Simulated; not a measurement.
# A vibronic line shape, S = 34.1

A model of a colour centre with displaced harmonic modes; the modes are chosen for illustration and stand for no material. The left panel shows three vibrations and how strongly an electronic transition excites each, the right one the spectrum that follows, at 4 K and 200 K. The transition without any vibration lies at 3.060 eV (dashed).

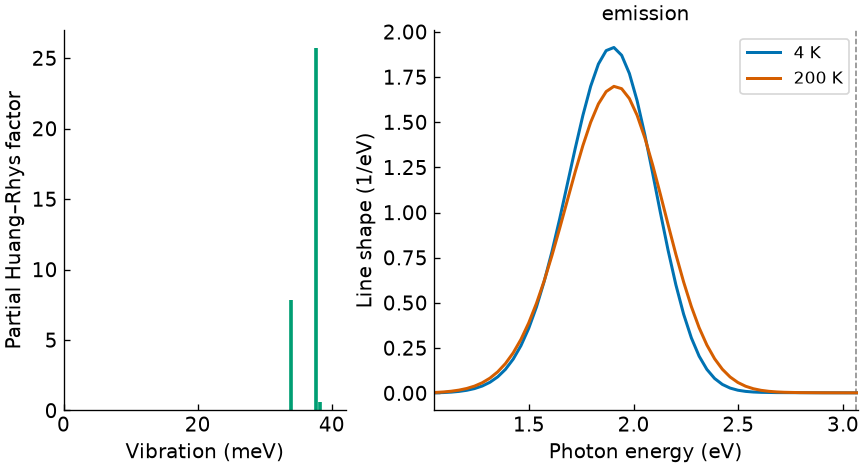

The Huang–Rhys factors add up to 34.12, the mean number of quanta that the transition leaves behind at low temperature. The mode at 37.6 meV carries the largest part of the relaxation energy, which is 1.25 eV in all. At absolute zero the zero-phonon line has a share exp(−34.12) = 1.5 × 10⁻¹⁵ of the line shape, before the factor of the photon energy that emission and absorption add, so the spectrum is all sideband. From 4 K to 200 K the emission's width at half height goes from 481 to 518 meV.

Unless a measurement is named, the values are calculated.

The run (sum-sidebands (post-processing)) took 0.54 s on 1 thread of Arm Neoverse N1, shared host.
